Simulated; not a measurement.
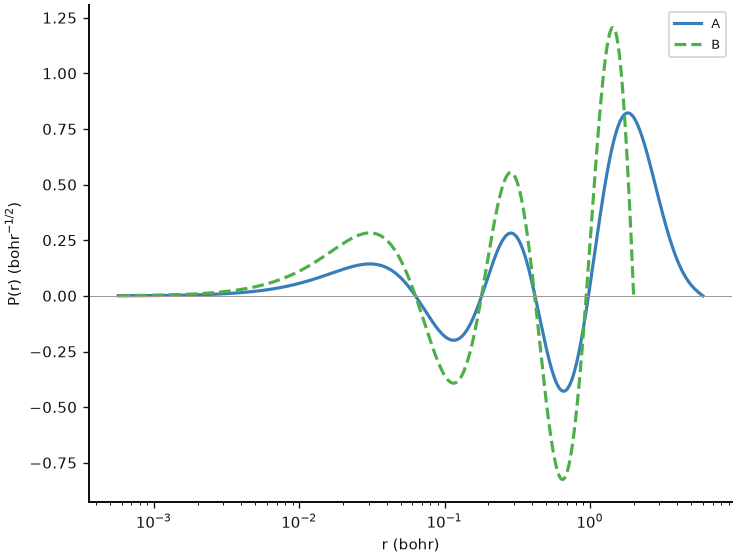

The Ra²⁺ ion in [Rn] was computed in two surroundings: the hard spherical wall at 2 bohr; the hard spherical wall at 6 bohr. All numbers are computed, not measured: scalar-relativistic Kohn-Sham, LDA (Slater exchange, Perdew-Wang correlation), spin-polarised, spherical densities, finite nucleus (the in-house radial solver).

The plot shows P(r) = r R(r) of the 6p up orbital in both runs (large components where relativistic).

### Which curve belongs to which run?

A is the hard spherical wall at 6 bohr (⟨r⟩ = 2.05 bohr, eigenvalue −28.8 eV); B is the hard spherical wall at 2 bohr (⟨r⟩ = 1.25 bohr, eigenvalue 60.5 eV). The tighter surroundings squeeze the orbital.

Of two timed runs behind this, the shorter needed 0.35 s of wall time and the longer 0.39 s, on one thread of Arm Neoverse N1. The hosts were shared with other jobs.
